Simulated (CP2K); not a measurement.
**C12H16 (cyclohexylbenzene): AM1**

What is the vertical electron affinity of C12H16 (cyclohexylbenzene) at AM1? 

Program for the calculation: CP2K 2026.2.

7 further runs of the same task are left out: 4 that didn't finish, 3 set aside as unsound or not needed.

### 1 The molecule

C12H16 has 28 atoms, charge 0, and is taken as a singlet. SMILES: `c1ccc(C2CCCCC2)cc1`. The coordinates come from a GFN2-xTB relaxation. This is one conformer, not always the lowest.

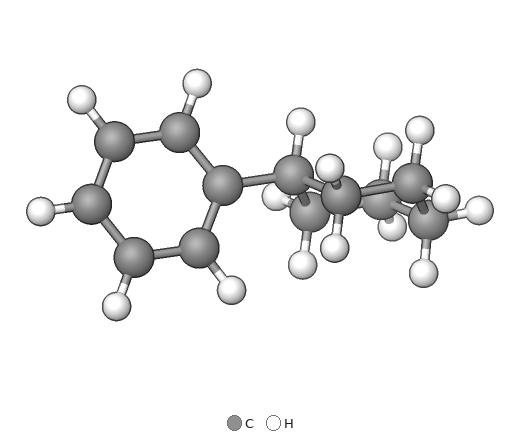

The structure, seen from a chosen angle (carbon grey, hydrogen white).

### 2 Energy and gradient at AM1

The input, molecule.inp:

```
&GLOBAL
  PROJECT_NAME molecule
  RUN_TYPE ENERGY_FORCE
  PRINT_LEVEL MEDIUM
&END GLOBAL

&FORCE_EVAL
  METHOD QS
  &DFT
    &QS
      METHOD AM1
      EPS_DEFAULT 1.0E-10
      &SE
        &COULOMB
          CUTOFF [angstrom] 50
          RC_RANGE [angstrom] 0
        &END COULOMB
        &EXCHANGE
          CUTOFF [angstrom] 50
          RC_RANGE [angstrom] 0
        &END EXCHANGE
      &END SE
    &END QS
    &POISSON
      PERIODIC NONE
      POISSON_SOLVER ANALYTIC
    &END POISSON
    &SCF
      SCF_GUESS ATOMIC
      EPS_SCF 1.0E-07
      MAX_SCF 80
      &DIAGONALIZATION
        ALGORITHM STANDARD
      &END DIAGONALIZATION
      &MIXING
        METHOD DIRECT_P_MIXING
        ALPHA 0.4
      &END MIXING
    &END SCF
    &PRINT
      &MOMENTS
        PERIODIC F
        REFERENCE COM
        MAX_MOMENT 1
      &END MOMENTS
      &MO ON
        ENERGIES T
        OCCUPATION_NUMBERS T
        NDIGITS 6
        &EACH
          QS_SCF 0
        &END EACH
        ADD_LAST NUMERIC
      &END MO
      &HIRSHFELD OFF
      &END HIRSHFELD
    &END PRINT
  &END DFT
  &SUBSYS
    &CELL
      ABC 15.6 16.6 17.1
      PERIODIC NONE
    &END CELL
    &COORD
      C     -1.429700    -2.466310     2.779880
      C     -2.103650    -1.261620     2.687030
      C     -1.706840    -0.314430     1.759500
      C     -0.633530    -0.550650     0.909810
      C     -0.212800     0.489400    -0.096360
      C      1.220420     0.968950     0.162530
      C      1.617840     2.042710    -0.845670
      C      1.493120     1.510680    -2.269940
      C      0.067780     1.035670    -2.535060
      C     -0.332040    -0.040320    -1.530150
      C      0.035350    -1.765010     1.014080
      C     -0.358010    -2.714290     1.939510
      H     -1.737090    -3.207940     3.502560
      H     -2.941240    -1.058430     3.338790
      H     -2.239820     0.624110     1.694290
      H     -0.880740     1.353160     0.001190
      H      1.293600     1.363100     1.178820
      H      1.909120     0.125960     0.082350
      H      0.967260     2.912530    -0.726220
      H      2.643970     2.364940    -0.656190
      H      2.184090     0.675320    -2.405990
      H      1.766060     2.289780    -2.984830
      H     -0.011440     0.640390    -3.550090
      H     -0.617090     1.883110    -2.452710
      H     -1.359530    -0.362790    -1.714160
      H      0.316670    -0.909200    -1.655230
      H      0.873950    -1.976410     0.366980
      H      0.174290    -3.652430     2.005280
    &END COORD
    &TOPOLOGY
      &CENTER_COORDINATES
      &END CENTER_COORDINATES
    &END TOPOLOGY
  &END SUBSYS
  &PRINT
    &FORCES ON
    &END FORCES
  &END PRINT
&END FORCE_EVAL
```

On the command line:

```
$ OMP_NUM_THREADS=1 cp2k.psmp -i molecule.inp -o molecule.out
```

The program printed:

```text
CP2K| version string:                                       CP2K version 2026.2
[...]
 GLOBAL| Method name                                                        CP2K
[...]
 GLOBAL| Run type                                                   ENERGY_FORCE
[...]
                             - Atoms:                                         28
[...]
                             - Spherical basis functions:                     64
[...]
 Number of electrons:                                                         64
[...]
     1 P_Mix/Diag. 0.40E+00    0.0     0.79326101       -43.7635989296 -4.38E+01
[...]
    17 DIIS/Diag.  0.33E-07    0.0     0.00000008       -64.5829672991 -3.13E-13
  *** SCF run converged in    17 steps ***
  Core-core repulsion energy [eV]:                           8733.10588606776764
  Core Hamiltonian energy [eV]:                             -2674.46284160925461
  Two-electron integral energy [eV]:                       -15632.06991646199822
  Electronic energy [eV]:                                  -10490.49779984025372
  Total energy [eV]:                                        -1757.39191377248585
  Atomic reference energy [eV]:                              1757.20795631721808
  Heat of formation [kcal/mol]:                                -4.24216003234437
[...]
 SE_DIPOLE| Moment [Debye]         -0.11974115      -0.15577996       0.20277374
 SE_DIPOLE| Derivative [a.u.]       0.00000000       0.00000000       0.00000000
 ENERGY| Total FORCE_EVAL ( QS ) energy [hartree]            -64.582967299146162
 FORCES| Atomic forces [hartree/bohr]
 FORCES|   Atom     x               y               z               |f|
 FORCES|      1 -8.20590487E-04 -2.31690745E-03  2.15222458E-03   3.26703222E-03
 FORCES|      2 -2.05512346E-03  7.75828590E-04  1.43189277E-03   2.62216691E-03
 FORCES|      3 -2.00496111E-03  6.59759660E-03 -2.08626592E-03   7.20421096E-03
 FORCES|      4  8.36891137E-03  1.12440775E-02 -1.43872329E-02   2.00863244E-02
 FORCES|      5  1.17245385E-02 -1.78419670E-02  1.34141934E-05   2.13494911E-02
 FORCES|      6 -1.47204679E-02  7.77378872E-03 -1.72501907E-02   2.39727564E-02
 FORCES|      7 -9.44221840E-03 -2.33914353E-02 -6.17361037E-03   2.59697555E-02
 FORCES|      8 -1.88631341E-02  4.46480754E-05  1.71698805E-02   2.55073444E-02
 FORCES|      9  1.46363016E-02 -7.78695507E-03  1.99898606E-02   2.59702237E-02
 FORCES|     10  7.09499762E-03  2.19264030E-02  6.41448467E-03   2.39217841E-02
 FORCES|     11  3.64294045E-03  8.72536218E-04 -3.87896811E-03   5.39246958E-03
 FORCES|     12  1.19101972E-03 -2.87633062E-03  6.02347670E-04   3.17090343E-03
 FORCES|     13 -4.18092690E-03 -1.00741682E-02  9.82743337E-03   1.46815347E-02
[...]
```

Run time: 0.9 s. Hardware: 1 thread of Intel Xeon 6975P-C (Granite Rapids), shared host; peak memory 0.18 GiB.

### 3 The doublet anion at the same level

The input, gas.inp:

```
&GLOBAL
  PROJECT_NAME gas
  RUN_TYPE ENERGY_FORCE
  PRINT_LEVEL MEDIUM
&END GLOBAL
&FORCE_EVAL
  METHOD QS
  &DFT
    CHARGE -1
    MULTIPLICITY 2
    SPIN_POLARIZED T
    # Quickstep
    &QS
      METHOD AM1
      EPS_DEFAULT 1.0E-10
      &SE
        &COULOMB
          CUTOFF [angstrom] 50
          RC_RANGE [angstrom] 0
        &END COULOMB
        &EXCHANGE
          CUTOFF [angstrom] 50
          RC_RANGE [angstrom] 0
        &END EXCHANGE
      &END SE
    &END QS
    # isolated system
    &POISSON
      PERIODIC NONE
      POISSON_SOLVER ANALYTIC
    &END POISSON
    &SCF
      SCF_GUESS ATOMIC
      EPS_SCF 1.0E-07
      MAX_SCF 40
      &OT
        MINIMIZER CG
        PRECONDITIONER FULL_SINGLE_INVERSE
      &END OT
      &OUTER_SCF
        EPS_SCF 1.0E-07
        MAX_SCF 10
      &END OUTER_SCF
    &END SCF
    &PRINT
      &MOMENTS
        PERIODIC F
        REFERENCE COM
        MAX_MOMENT 1
      &END MOMENTS
      &MO_CUBES
        NLUMO 3
        NHOMO -1
        WRITE_CUBE F
      &END MO_CUBES
      &HIRSHFELD OFF
      &END HIRSHFELD
    &END PRINT
  &END DFT
  &SUBSYS
    &CELL
      ABC 15.6 16.6 17.1
      PERIODIC NONE
    &END CELL
    &COORD
      C     -1.429700    -2.466310     2.779880
      C     -2.103650    -1.261620     2.687030
      C     -1.706840    -0.314430     1.759500
      C     -0.633530    -0.550650     0.909810
      C     -0.212800     0.489400    -0.096360
      C      1.220420     0.968950     0.162530
      C      1.617840     2.042710    -0.845670
      C      1.493120     1.510680    -2.269940
      C      0.067780     1.035670    -2.535060
      C     -0.332040    -0.040320    -1.530150
      C      0.035350    -1.765010     1.014080
      C     -0.358010    -2.714290     1.939510
      H     -1.737090    -3.207940     3.502560
      H     -2.941240    -1.058430     3.338790
      H     -2.239820     0.624110     1.694290
      H     -0.880740     1.353160     0.001190
      H      1.293600     1.363100     1.178820
      H      1.909120     0.125960     0.082350
      H      0.967260     2.912530    -0.726220
      H      2.643970     2.364940    -0.656190
      H      2.184090     0.675320    -2.405990
      H      1.766060     2.289780    -2.984830
      H     -0.011440     0.640390    -3.550090
      H     -0.617090     1.883110    -2.452710
      H     -1.359530    -0.362790    -1.714160
      H      0.316670    -0.909200    -1.655230
      H      0.873950    -1.976410     0.366980
      H      0.174290    -3.652430     2.005280
    &END COORD
    &TOPOLOGY
      &CENTER_COORDINATES
      &END CENTER_COORDINATES
    &END TOPOLOGY
  &END SUBSYS
  &PRINT
    &FORCES ON
    &END FORCES
  &END PRINT
&END FORCE_EVAL
```

On the command line:

```
$ OMP_NUM_THREADS=1 cp2k.psmp gas.inp > gas.out
```

The program printed:

```text
CP2K| version string:                                       CP2K version 2026.2
[...]
 GLOBAL| Method name                                                        CP2K
[...]
 GLOBAL| Run type                                                   ENERGY_FORCE
[...]
                             - Atoms:                                         28
[...]
                             - Spherical basis functions:                     64
[...]
 Number of electrons:                                                         33
[...]
     1 OT CG       0.80E-01    0.0     0.08137327       -46.4624154241 -4.65E+01
[...]
     5 OT CG       0.52E+00    0.0     0.00000010       -64.5832082959 -1.20E-11
  *** SCF run converged in     5 steps ***
  Core-core repulsion energy [eV]:                           8733.10588606776764
  Core Hamiltonian energy [eV]:                             -2696.55760586583483
  Two-electron integral energy [eV]:                       -15587.89350365794417
  Electronic energy [eV]:                                  -10490.50435769480646
  Total energy [eV]:                                        -1757.39847162703927
  Atomic reference energy [eV]:                              1757.20795631721808
  Heat of formation [kcal/mol]:                                -4.39338776292784
[...]
 SE_DIPOLE| Moment [Debye]         -3.41092958      -4.97177793       6.09162976
 SE_DIPOLE| Derivative [a.u.]       0.00000000       0.00000000       0.00000000
 *** WARNING in qs_scf_post_se.F:140 :: Printing of MO cube files not ***
 *** implemented for Semi-Empirical method.                           ***
 ENERGY| Total FORCE_EVAL ( QS ) energy [hartree]            -64.583208295884646
 FORCES| Atomic forces [hartree/bohr]
 FORCES|   Atom     x               y               z               |f|
 FORCES|      1  4.38422178E-03 -3.03666594E-02  1.39744053E-02   3.37140832E-02
 FORCES|      2 -1.26525467E-02  3.86405565E-02 -1.12538255E-02   4.21880094E-02
 FORCES|      3 -1.49884665E-02 -5.37396691E-03  1.69851368E-02   2.32815059E-02
 FORCES|      4  4.81264334E-03  4.35305036E-02 -3.02808680E-02   5.32446922E-02
 FORCES|      5  7.12392467E-03 -2.63343563E-02  9.27668798E-03   2.88150233E-02
 FORCES|      6 -1.49157161E-02  8.20308510E-03 -1.91511799E-02   2.56229757E-02
 FORCES|      7 -7.86068191E-03 -2.30128068E-02 -5.68163473E-03   2.49731970E-02
 FORCES|      8 -1.89978877E-02  8.54489770E-04  1.68105884E-02   2.53819970E-02
 FORCES|      9  1.44076763E-02 -8.58213072E-03  1.85104031E-02   2.49773723E-02
 FORCES|     10  8.42134874E-03  2.33422563E-02  6.18414548E-03   2.55738871E-02
 FORCES|     11  1.70051158E-02 -3.66309749E-02  6.05871236E-03   4.08376086E-02
 FORCES|     12  1.09126933E-02  7.59837631E-03 -1.45738201E-02   1.97286196E-02
 FORCES|     13 -3.59711792E-03 -8.24166401E-03  8.20243471E-03   1.21714509E-02
[...]
```

Run time: 3.9 s. Hardware: 1 thread of Intel Xeon 6975P-C (Granite Rapids), shared host; peak memory 0.18 GiB.

### 4 Summary of results

At AM1:

| quantity | value |
| --- | --- |
| singlet C12H16: total energy | -64.58297 Eh |
| singlet C12H16: dipole moment | 0.28 D |
| singlet C12H16: HOMO energy | -9.45 eV |
| singlet C12H16: heat of formation at this unrelaxed shape | -4.2 kcal/mol |
| singlet C12H16: largest force on an atom | 1.335 eV/Å |
| doublet anion: total energy | -64.58321 Eh |
| doublet anion: heat of formation at this unrelaxed shape | -4.4 kcal/mol |
| doublet anion: largest force on an atom | 2.738 eV/Å |
| vertical electron affinity (to the doublet anion) | 0.007 eV |

What this shows: At fixed nuclei the extra electron is bound by 0.01 eV (0.6 kJ/mol). The largest force (singlet C12H16) is 1.34 eV/Å: the shape isn't a stationary point for this species at this level. A minimal valence basis can't be trusted even for the sign of an electron affinity.
